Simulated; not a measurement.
# A single-molecule junction: diphenyl ether with thiolate ends, between Au (111) faces with adatoms

Where do the molecule's levels lie against the Fermi level, and what passes?

Method: DFT PBE, plane waves, PAW; relaxation of a junction, electrodes held but for their tips, in the first sound run; inputs show where later runs differ.

### Step 1. Set-up

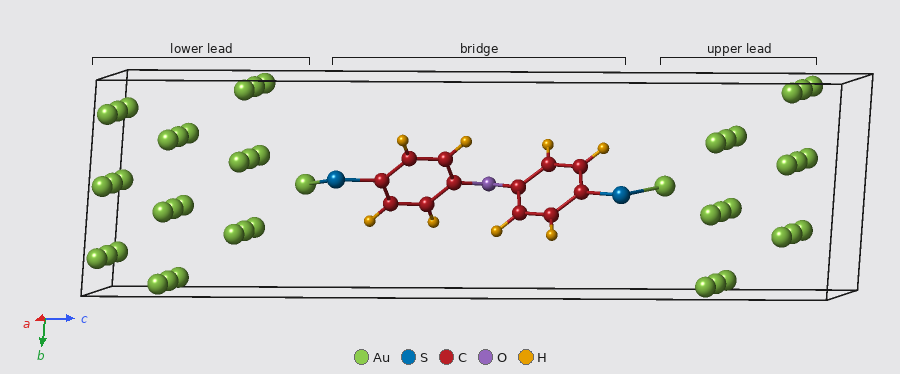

The cell as given, from the side, with the c axis across the page (gold green, sulfur blue, carbon red, oxygen purple, hydrogen orange).

The cell holds 70 atoms: 47 Au, 2 S, 12 C, 1 O and 8 H. Cell: a = 8.825 Å, b = 8.825 Å, c = 27.174 Å, α = 90.0°, β = 90.0°, γ = 60.0°. Electrodes: Au (111) 3x3 face with an adatom; the apex atoms were set 13.099 Å apart; the free molecule is Sc1ccc(Oc2ccc(S)cc2)cc1. Regions: lower lead, 28 atoms (28 Au); bridge, 23 atoms (2 S, 12 C, 1 O and 8 H); upper lead, 19 atoms (19 Au). The structure is stacked along c, and the current runs across the ab planes.

### Step 2. Relaxation of the scattering region

The bridge and the electrodes' tips relax, while 45 atoms stay at the lead's spacing, so that the ends still repeat as a lead.

Input file input.yaml:

```yaml
crystal:
  lattice:
    - [8.8246926292, 0.0, 0.0]
    - [4.4123463146, 7.6424079975, 0.0]
    - [0.0, 0.0, 27.1739130498]
  atoms:
    - { symbol: Au, position: [0.833333333, 0.833333333, 0.0] }
    - { symbol: Au, position: [0.833333333, 0.166666667, 0.0] }
    - { symbol: Au, position: [0.833333333, 0.5, 0.0] }
    - { symbol: Au, position: [0.166666667, 0.833333333, 0.0] }
    - { symbol: Au, position: [0.166666667, 0.166666667, 0.0] }
    - { symbol: Au, position: [0.166666667, 0.5, 0.0] }
    - { symbol: Au, position: [0.5, 0.833333333, 0.0] }
    - { symbol: Au, position: [0.5, 0.166666667, 0.0] }
    - { symbol: Au, position: [0.5, 0.5, 0.0] }
    - { symbol: Au, position: [0.944444444, 0.944444444, 0.088385398] }
    - { symbol: Au, position: [0.944444444, 0.277777778, 0.088385398] }
    - { symbol: Au, position: [0.944444444, 0.611111111, 0.088385398] }
    - { symbol: Au, position: [0.277777778, 0.944444444, 0.088385398] }
    - { symbol: Au, position: [0.277777778, 0.277777778, 0.088385398] }
    - { symbol: Au, position: [0.277777778, 0.611111111, 0.088385398] }
    - { symbol: Au, position: [0.611111111, 0.944444444, 0.088385398] }
    - { symbol: Au, position: [0.611111111, 0.277777778, 0.088385398] }
    - { symbol: Au, position: [0.611111111, 0.611111111, 0.088385398] }
    - { symbol: Au, position: [0.055555556, 0.055555556, 0.176770796] }
    - { symbol: Au, position: [0.055555556, 0.388888889, 0.176770796] }
    - { symbol: Au, position: [0.055555556, 0.722222222, 0.176770796] }
    - { symbol: Au, position: [0.388888889, 0.055555556, 0.176770796] }
    - { symbol: Au, position: [0.388888889, 0.388888889, 0.176770796] }
    - { symbol: Au, position: [0.388888889, 0.722222222, 0.176770796] }
    - { symbol: Au, position: [0.722222222, 0.055555556, 0.176770796] }
    - { symbol: Au, position: [0.722222222, 0.388888889, 0.176770796] }
    - { symbol: Au, position: [0.722222222, 0.722222222, 0.176770796] }
    - { symbol: Au, position: [0.5, 0.5, 0.258969216] }
    - { symbol: S, position: [0.729155057, 0.466856812, 0.308685666] }
    - { symbol: C, position: [0.62775182, 0.475569918, 0.366013546] }
    - { symbol: C, position: [0.728144872, 0.367995491, 0.404783186] }
    - { symbol: C, position: [0.65022798, 0.374197326, 0.450072457] }
    - { symbol: C, position: [0.471790464, 0.490392291, 0.456823773] }
    - { symbol: C, position: [0.370566113, 0.596426086, 0.418102793] }
    - { symbol: C, position: [0.448690876, 0.589972632, 0.3728401] }
    - { symbol: O, position: [0.385936275, 0.500006237, 0.499999951] }
    - { symbol: C, position: [0.46217683, 0.509619263, 0.543176203] }
    - { symbol: C, position: [0.524420446, 0.625813359, 0.549927576] }
    - { symbol: C, position: [0.596135501, 0.632014698, 0.595216887] }
    - { symbol: C, position: [0.603315809, 0.524440706, 0.633986521] }
    - { symbol: C, position: [0.538657222, 0.410038257, 0.627159835] }
    - { symbol: C, position: [0.466985926, 0.403585248, 0.581897087] }
    - { symbol: S, position: [0.696005576, 0.533153868, 0.691314468] }
    - { symbol: H, position: [0.867479465, 0.277968486, 0.4000153] }
    - { symbol: H, position: [0.729357252, 0.287924236, 0.479625592] }
    - { symbol: H, position: [0.23119505, 0.684737741, 0.423231589] }
    - { symbol: H, position: [0.3683947, 0.675058805, 0.343221539] }
    - { symbol: H, position: [0.517277469, 0.712086014, 0.520374412] }
    - { symbol: H, position: [0.645444669, 0.72204033, 0.599984765] }
    - { symbol: H, position: [0.543446731, 0.324952092, 0.656778344] }
    - { symbol: H, position: [0.415925995, 0.315274044, 0.576768224] }
    - { symbol: Au, position: [0.5, 0.5, 0.741030784] }
    - { symbol: Au, position: [0.277777778, 0.277777778, 0.823229204] }
    - { symbol: Au, position: [0.277777778, 0.611111111, 0.823229204] }
    - { symbol: Au, position: [0.277777778, 0.944444444, 0.823229204] }
    - { symbol: Au, position: [0.611111111, 0.277777778, 0.823229204] }
    - { symbol: Au, position: [0.611111111, 0.611111111, 0.823229204] }
    - { symbol: Au, position: [0.611111111, 0.944444444, 0.823229204] }
    - { symbol: Au, position: [0.944444444, 0.277777778, 0.823229204] }
    - { symbol: Au, position: [0.944444444, 0.611111111, 0.823229204] }
    - { symbol: Au, position: [0.944444444, 0.944444444, 0.823229204] }
    - { symbol: Au, position: [0.388888889, 0.388888889, 0.911614602] }
    - { symbol: Au, position: [0.388888889, 0.722222222, 0.911614602] }
    - { symbol: Au, position: [0.388888889, 0.055555556, 0.911614602] }
    - { symbol: Au, position: [0.722222222, 0.388888889, 0.911614602] }
    - { symbol: Au, position: [0.722222222, 0.722222222, 0.911614602] }
    - { symbol: Au, position: [0.722222222, 0.055555556, 0.911614602] }
    - { symbol: Au, position: [0.055555556, 0.388888889, 0.911614602] }
    - { symbol: Au, position: [0.055555556, 0.722222222, 0.911614602] }
    - { symbol: Au, position: [0.055555556, 0.055555556, 0.911614602] }
kpoints:
  mp_grid: { grid: [2, 2, 1] }
scf:
  occupations: { method: fermi_dirac, width: 0.1 }
hamiltonian:
  xc: pbe
relax:
  constraints:
    - { sites: [0, 1, 2, 3, 4, 5, 6, 7, 8, 9, 10, 11, 12, 13, 14, 15, 16, 17, 18, 19, 20, 21, 22, 23, 24, 25, 26, 52, 53, 54, 55, 56, 57, 58, 59, 60, 61, 62, 63, 64, 65, 66, 67, 68, 69] }
  f_tol: 0.05
  max_steps: 35
```

On the command line:

```
> dft run input.yaml --threads 4 --pin off --max-ram 16384MiB --backend cpu --events-out ev --progress --plain --runs-dir out
```

Numbers of over 12 decimals in the logs are rounded to 6 here.

The log of the run:

```text
Warning: the atoms were moved onto the symmetric positions of the space group found under crystal.symmetry.tolerance 1.0e-5 (fractional; no operation is sought that the atoms, as they stand in a round, miss by more than twice it, and no atom is moved by as much as it), and the run uses the moved positions. Before a round's move an operation carried an atom to 6.83e-5 Å from where it should land, the largest such dist [...]
Engine: dft, x86_64-unknown-linux-gnu
Pseudopotentials: kind: paw
Pseudopotential: Au, paw, valence charge 19, recommended cutoff 420 eV (normal), Au.paw
Pseudopotential: S, paw, valence charge 6, recommended cutoff 420 eV (normal), S.paw
Pseudopotential: C, paw, valence charge 4, recommended cutoff 420 eV (normal), C.paw
Pseudopotential: O, paw, valence charge 6, recommended cutoff 420 eV (normal), O.paw
Pseudopotential: H, paw, valence charge 1, recommended cutoff 420 eV (normal), H.paw
Functional definition: PBE
  parameter kappa = 0.804
  parameter beta = 0.066725
  exchange = pbe_x(kappa = kappa, mu = beta*pi^2/3)
  correlation = pbe_c(beta = beta)
Crystal: 70 atoms, lattice volume = 1832.660 Å³
Basis set: ecut = 420 eV, 35797 PW (Γ), exchange–correlation on 120×120×384 points (8 copies of the dense FFT grid, shifted against one another)
Bands: 581, of which v1, the nominal top of the filled ones, is band 484 counted from 1 (483 counted from 0)
Symmetry: 2 space group operations
Space group: C2 (ITA 5), of the structure as read, at distance tolerance 1.2e-4 Å
k-points: 3 of 4
Non-local potential: Au, projectors of the file, l = 0: 3, l = 1: 2, l = 2: 2, l = 3: 1
Non-local potential: S, projectors of the file, l = 0: 2, l = 1: 2, l = 2: 2
Non-local potential: C, projectors of the file, l = 0: 2, l = 1: 2, l = 2: 1
Non-local potential: O, projectors of the file, l = 0: 2, l = 1: 2, l = 2: 1
Non-local potential: H, projectors of the file, l = 0: 2, l = 1: 1
PAW form: soft (Blöchl's): semilocal exchange-correlation on the pseudo side does not see the compensation charge
PAW one-centre angular grid: Au, 590 points (default); XC on 64 Gauss nodes
PAW one-centre angular grid: S, 110 points (default); XC on 64 Gauss nodes
PAW one-centre angular grid: C, 110 points (default); XC on 64 Gauss nodes
PAW one-centre angular grid: O, 110 points (default); XC on 64 Gauss nodes
PAW one-centre angular grid: H, 110 points (default); XC on 64 Gauss nodes
Initial density: superposition of atomic densities (neutral atoms: chi_scale 0, normalization atom), corrected by the library's trained network
Initial wavefunctions: pseudopotential atomic-orbital guess
Functional: x = pbe(κ = 0.804, μ = 0.219515), c = pbe(β = 0.066725)
SCF iter   1: F=—  HF=-623518.282483 eV  |F-HF|=—  |Δ(HF+E_count)|=         —  Δρ=4.62e-3  dr2=6.67e0  ethr=1.77e-3  ⟨swp⟩=6.0  Hψ=6632  notcnv=0  defer=68
preconditioner: auto → LDOS  [metal: Δε(μ)=0.065 eV  Ē_g=8.953 eV  σ=0.100 eV  W_gap=0.16  n_scr=434 (ndim 8)  ℏωp=21.1 eV  f_vac=0.404  D(μ)=33.53/eV (n_scr^D=200)  β→1.0]
SCF iter   2: F=—  HF=-623518.299029 eV  |F-HF|=—  |Δ(HF+E_count)|=   1.65e-2  Δρ=7.57e-3  dr2=8.44e0  ethr=6.89e-4  ⟨swp⟩=2.0  Hψ=2880  notcnv=0  defer=193
SCF iter   3: F=—  HF=-623517.949143 eV  |F-HF|=—  |Δ(HF+E_count)|=   3.50e-1  Δρ=1.74e-3  dr2=1.63e-1  ethr=6.89e-4  ⟨swp⟩=1.3  Hψ=2008  notcnv=0  defer=189
SCF iter   4: F=—  HF=-623517.936483 eV  |F-HF|=—  |Δ(HF+E_count)|=   1.27e-2  Δρ=8.51e-4  dr2=6.95e-2  ethr=1.69e-5  ⟨swp⟩=2.0  Hψ=2424  notcnv=0  defer=189
SCF iter   5: F=—  HF=-623517.935797 eV  |F-HF|=—  |Δ(HF+E_count)|=   6.86e-4  Δρ=8.59e-4  dr2=1.43e-1  ethr=7.19e-6  ⟨swp⟩=2.0  Hψ=2389  notcnv=0  defer=189
SCF iter   6: F=—  HF=-623517.928398 eV  |F-HF|=—  |Δ(HF+E_count)|=   7.40e-3  Δρ=2.54e-4  dr2=8.79e-3  ethr=7.19e-6  ⟨swp⟩=2.0  Hψ=2320  notcnv=0  defer=189
SCF iter   7: F=—  HF=-623517.930804 eV  |F-HF|=—  |Δ(HF+E_count)|=   2.41e-3  Δρ=9.45e-5  dr2=3.88e-4  ethr=9.09e-7  ⟨swp⟩=1.0  Hψ=2007  notcnv=0  defer=189
SCF iter   8: F=—  HF=-623517.930788 eV  |F-HF|=—  |Δ(HF+E_count)|=   1.53e-5  Δρ=7.76e-5  dr2=5.80e-4  ethr=4.01e-8  ⟨swp⟩=2.3  Hψ=2436  notcnv=0  defer=189
SCF iter   9: F=—  HF=-623517.930752 eV  |F-HF|=—  |Δ(HF+E_count)|=   3.60e-5  Δρ=3.43e-5  dr2=1.61e-4  ethr=4.01e-8  ⟨swp⟩=2.0  Hψ=2417  notcnv=0  defer=189
SCF iter  10: F=-623517.930733 eV  HF=-623517.930739 eV  |F-HF|=6.83e-6  |Δ(HF+E_count)|=   1.30e-5  Δρ=9.04e-6  dr2=7.43e-6  ethr=6.46e-9  ⟨swp⟩=2.0  Hψ=4995  notcnv=0
SCF 1 converged in 10 iterations: F = -623517.930733 eV  dr2 = 7.43e-6
  greatest PAW one-centre occupation: 1.000 electrons in one spin orbital (limit 2), on the Au atom at site 53 (counted from 0), in its partial waves of l = 0
relax step   1: F+E_penalty+E_count = -623517.93073252 eV  Δ(F+E_penalty+E_count) = +0.000e0 eV  max|allowed force component| = 8.675e-1 eV/Å  Δτ_max = 0.0000 Å  (10 SCF iters, dr2 threshold 6.25e-5 eV, accepted)
Initial density: handed on by an earlier stage of this run
Initial wavefunctions: those handed on with the density
iter 1 solved again at ethr=3.19e-5 eV; its pass at ethr=3.10e-3 eV (dr2=3.08e-1 eV) is discarded
SCF iter   1: F=—  HF=-623518.107309 eV  |F-HF|=—  |Δ(HF+E_count)|=         —  Δρ=4.56e-3  dr2=2.64e-1  ethr=3.19e-5  ⟨swp⟩=2.0  Hψ=7419  notcnv=0  defer=112
preconditioner: auto → LDOS  [metal: Δε(μ)=0.024 eV  Ē_g=9.099 eV  σ=0.100 eV  W_gap=0.06  n_scr=434 (ndim 8)  ℏωp=21.1 eV  f_vac=0.406  D(μ)=32.68/eV (n_scr^D=188)  β→1.0]
SCF iter   2: F=—  HF=-623518.078173 eV  |F-HF|=—  |Δ(HF+E_count)|=   2.91e-2  Δρ=1.84e-3  dr2=1.03e-1  ethr=2.73e-5  ⟨swp⟩=2.7  Hψ=2958  notcnv=0  defer=112
SCF iter   3: F=—  HF=-623518.049988 eV  |F-HF|=—  |Δ(HF+E_count)|=   2.82e-2  Δρ=5.94e-4  dr2=1.13e-2  ethr=1.07e-5  ⟨swp⟩=2.0  Hψ=2859  notcnv=0  defer=112
SCF iter   4: F=—  HF=-623518.051006 eV  |F-HF|=—  |Δ(HF+E_count)|=   1.02e-3  Δρ=1.69e-4  dr2=9.74e-4  ethr=1.17e-6  ⟨swp⟩=2.0  Hψ=2757  notcnv=0  defer=133
SCF iter   5: F=—  HF=-623518.050841 eV  |F-HF|=—  |Δ(HF+E_count)|=   1.65e-4  Δρ=5.10e-5  dr2=1.44e-4  ethr=1.01e-7  ⟨swp⟩=2.0  Hψ=2617  notcnv=0  defer=133
SCF iter   6: F=-623518.050816 eV  HF=-623518.050827 eV  |F-HF|=1.01e-5  |Δ(HF+E_count)|=   1.48e-5  Δρ=2.01e-5  dr2=1.34e-5  ethr=4.86e-9  ⟨swp⟩=3.0  Hψ=6377  notcnv=0
SCF 2 converged in 6 iterations: F = -623518.050816 eV  dr2 = 1.34e-5
relax step   2: F+E_penalty+E_count = -623518.05081647 eV  Δ(F+E_penalty+E_count) = -1.201e-1 eV  max|allowed force component| = 8.535e-1 eV/Å  Δτ_max = 0.1913 Å  (6 SCF iters, dr2 threshold 4.70e-5 eV, accepted)
[...]
Σ components = -623518.548910   (vs F -623518.548910, Δ=0.00e0)
--- Forces (eV/Å), atoms counted from 1 ---
  atom   1  Au     0.00373480    -0.01283025    -0.01069929
  atom   2  Au     0.00925177    -0.00268605     0.00047961
  atom   3  Au     0.00975595     0.00000000     0.00000000
  atom   4  Au    -0.01086142     0.00602475     0.00244756
  atom   5  Au     0.00373480     0.01283025     0.01069929
  atom   6  Au    -0.01601126     0.00000000     0.00000000
  atom   7  Au     0.00925177     0.00268605    -0.00047961
  atom   8  Au    -0.01086142    -0.00602475    -0.00244756
  atom   9  Au     0.01014838     0.00000000     0.00000000
  atom  10  Au    -0.00442677    -0.00903809    -0.23349588
  atom  11  Au    -0.05912436     0.02109817    -0.17807959
  atom  12  Au    -0.00187890     0.02781634    -0.21792992
  atom  13  Au     0.00202307    -0.06590021    -0.17663514
  atom  14  Au     0.07651704     0.02805636    -0.15648715
  atom  15  Au     0.00205710    -0.00180503    -0.34336718
  atom  16  Au     0.00009514    -0.00721072    -0.22543281
  atom  17  Au    -0.01070645     0.00556030    -0.30931576
  atom  18  Au    -0.00074070     0.01090502    -0.31836769
  atom  19  Au    -0.00798315     0.02077408     0.09994830
  atom  20  Au    -0.01945981    -0.00513545     0.11304498
  atom  21  Au    -0.05778347     0.03597136     0.16922833
  atom  22  Au     0.00179961     0.00453116     0.06821890
  atom  23  Au    -0.30034444    -0.09136793     0.09656052
  atom  24  Au    -0.05788663     0.25477140     0.25628314
  atom  25  Au     0.00718183    -0.12644626     0.10175001
  atom  26  Au     0.33908009    -0.17197489     0.01779760
  atom  27  Au     0.08724256     0.04631598     0.13525683
  atom  28  Au    -0.00331117     0.00613585    -0.00646586
  atom  29  S      0.00876702    -0.00878034     0.01102900
  atom  30  C      0.00059475     0.00755637    -0.00429337
  atom  31  C     -0.00102541    -0.00001256    -0.00234770
  atom  32  C     -0.00130364    -0.00167705    -0.00083740
  atom  33  C     -0.00702081     0.00795161     0.00672940
  atom  34  C     -0.00005442    -0.00324894     0.00280111
  atom  35  C     -0.00279396    -0.00658264    -0.00399909
  atom  36  O      0.00904904     0.00000000     0.00000000
  atom  37  C     -0.00702081    -0.00795161    -0.00672940
  atom  38  C     -0.00130364     0.00167705     0.00083740
  atom  39  C     -0.00102541     0.00001256     0.00234770
  atom  40  C      0.00059475    -0.00755637     0.00429337
[...]
atom  59  Au     0.08724256    -0.04631598    -0.13525683
  atom  60  Au    -0.01945981     0.00513545    -0.11304498
  atom  61  Au     0.00179961    -0.00453116    -0.06821890
  atom  62  Au     0.00205710     0.00180503     0.34336718
  atom  63  Au    -0.01070645    -0.00556030     0.30931576
  atom  64  Au    -0.00442677     0.00903809     0.23349588
  atom  65  Au    -0.00074070    -0.01090502     0.31836769
  atom  66  Au    -0.05912436    -0.02109817     0.17807959
  atom  67  Au     0.00202307     0.06590021     0.17663514
  atom  68  Au    -0.00187890    -0.02781634     0.21792992
  atom  69  Au     0.07651704    -0.02805636     0.15648715
  atom  70  Au     0.00009514     0.00721072     0.22543281
  max |Σ_I F_I| component: 9.97e-5 eV/Å
--- Relaxed structure (21 steps of the walk, 20 accepted, 0 SCFs on fresh bases) ---
  F+E_penalty+E_count = -623518.54890958 eV   max|allowed force component| = 1.103e-2 eV/Å
  atoms:
    - { symbol: Au, position: [0.833333, 0.833333, -1.9032394814211616e-17] }
    - { symbol: Au, position: [0.833333, 0.166667, -1.9032394814211616e-17] }
    - { symbol: Au, position: [0.833333, 0.5, -1.9032394814211616e-17] }
    - { symbol: Au, position: [0.166667, 0.833333, -1.9032394814211616e-17] }
    - { symbol: Au, position: [0.166667, 0.166667, -1.9032394814211616e-17] }
    - { symbol: Au, position: [0.166667, 0.5, -1.9032394814211616e-17] }
    - { symbol: Au, position: [0.500000, 0.833333, -1.9032394814211616e-17] }
    - { symbol: Au, position: [0.5, 0.166667, -1.9032394814211616e-17] }
    - { symbol: Au, position: [0.5, 0.5, -1.9032394814211616e-17] }
    - { symbol: Au, position: [0.944444, 0.944444, 0.088385] }
    - { symbol: Au, position: [0.944444, 0.277778, 0.088385] }
    - { symbol: Au, position: [0.944444, 0.611111, 0.088385] }
    - { symbol: Au, position: [0.277778, 0.944444, 0.088385] }
    - { symbol: Au, position: [0.277777778, 0.277778, 0.088385] }
    - { symbol: Au, position: [0.277777778, 0.611111, 0.088385] }
    - { symbol: Au, position: [0.611111, 0.944444, 0.088385] }
    - { symbol: Au, position: [0.611111111, 0.277778, 0.088385] }
    - { symbol: Au, position: [0.611111111, 0.611111, 0.088385] }
    - { symbol: Au, position: [0.055556, 0.055556, 0.176771] }
    - { symbol: Au, position: [0.055556, 0.388888889, 0.176771] }
    - { symbol: Au, position: [0.055556, 0.722222, 0.176771] }
    - { symbol: Au, position: [0.388889, 0.055556, 0.176771] }
    - { symbol: Au, position: [0.388889, 0.388888889, 0.176771] }
    - { symbol: Au, position: [0.388889, 0.722222, 0.176771] }
    - { symbol: Au, position: [0.722222, 0.055556, 0.176771] }
    - { symbol: Au, position: [0.722222, 0.388888889, 0.176771] }
    - { symbol: Au, position: [0.722222, 0.722222, 0.176771] }
    - { symbol: Au, position: [0.493584, 0.503489, 0.256526] }
    - { symbol: S, position: [0.629425, 0.383308, 0.329388] }
    - { symbol: C, position: [0.481154, 0.411122, 0.375989] }
    - { symbol: C, position: [0.555717, 0.323470, 0.420630] }
    - { symbol: C, position: [0.451935, 0.350499, 0.461564] }
    - { symbol: C, position: [0.270817, 0.464339, 0.458518] }
    - { symbol: C, position: [0.192908, 0.543507, 0.413862] }
    - { symbol: C, position: [0.297914, 0.517667, 0.372941] }
    - { symbol: O, position: [0.166796, 0.5, 0.5] }
    - { symbol: C, position: [0.235156, 0.535661, 0.541482] }
    - { symbol: C, position: [0.302434, 0.649501, 0.538436] }
    - { symbol: C, position: [0.379187, 0.676530, 0.579370] }
    - { symbol: C, position: [0.392276, 0.588878, 0.624011] }
    - { symbol: C, position: [0.315581, 0.482333, 0.627059] }
    - { symbol: C, position: [0.236415, 0.456493, 0.586138] }
    - { symbol: S, position: [0.512733, 0.616692, 0.670612] }
    - { symbol: H, position: [0.696770, 0.236009, 0.422897] }
    - { symbol: H, position: [0.510254, 0.285971, 0.496302] }
    - { symbol: H, position: [0.051532, 0.629149, 0.411969] }
    - { symbol: H, position: [0.238695, 0.583604, 0.338390] }
    - { symbol: H, position: [0.296225, 0.714029, 0.503698] }
    - { symbol: H, position: [0.432779, 0.763991, 0.577103] }
    - { symbol: H, position: [0.322299, 0.416396, 0.661610] }
    - { symbol: H, position: [0.180681, 0.370851, 0.588031] }
    - { symbol: Au, position: [0.497073, 0.496511, 0.743474] }
    - { symbol: Au, position: [0.277777778, 0.277778, 0.823229204] }
    - { symbol: Au, position: [0.277777778, 0.611111, 0.823229204] }
    - { symbol: Au, position: [0.277778, 0.944444, 0.823229204] }
    - { symbol: Au, position: [0.611111111, 0.277778, 0.823229204] }
    - { symbol: Au, position: [0.611111111, 0.611111, 0.823229204] }
    - { symbol: Au, position: [0.611111, 0.944444, 0.823229204] }
    - { symbol: Au, position: [0.944444, 0.277778, 0.823229204] }
    - { symbol: Au, position: [0.944444, 0.611111, 0.823229204] }
    - { symbol: Au, position: [0.944444, 0.944444, 0.823229204] }
    - { symbol: Au, position: [0.388889, 0.388888889, 0.911614602] }
    - { symbol: Au, position: [0.388889, 0.722222, 0.911614602] }
    - { symbol: Au, position: [0.388889, 0.055556, 0.911614602] }
    - { symbol: Au, position: [0.722222, 0.388888889, 0.911614602] }
    - { symbol: Au, position: [0.722222, 0.722222, 0.911614602] }
    - { symbol: Au, position: [0.722222, 0.055556, 0.911614602] }
    - { symbol: Au, position: [0.055556, 0.388888889, 0.911614602] }
    - { symbol: Au, position: [0.055556, 0.722222, 0.911614602] }
    - { symbol: Au, position: [0.055556, 0.055556, 0.911614602] }
[key lines of the parts left out:]
SCF converged after 8 iterations
Free energy (F): -623518.548910 eV
Fermi energy:    7.165104 eV
```

Wall time 26 min (4 threads of Intel Xeon Platinum 8259CL at 2.50GHz (Skylake/Cascade Lake), shared host); peak memory 11 GiB; 1.7 h of CPU time.

This run has no spin polarisation although its electron count is odd.

(Continued in part 2 of 3.)

[Logs are printed without paths, hosts, clocks, repeated set-up lines and the standing remarks that a program may print on its own settings, such as how far it seeks lower states.]

[Hosts, paths, dates, database ids (printed as entryN), source tags and the programs' standing remarks are cut or masked in the printed files.]
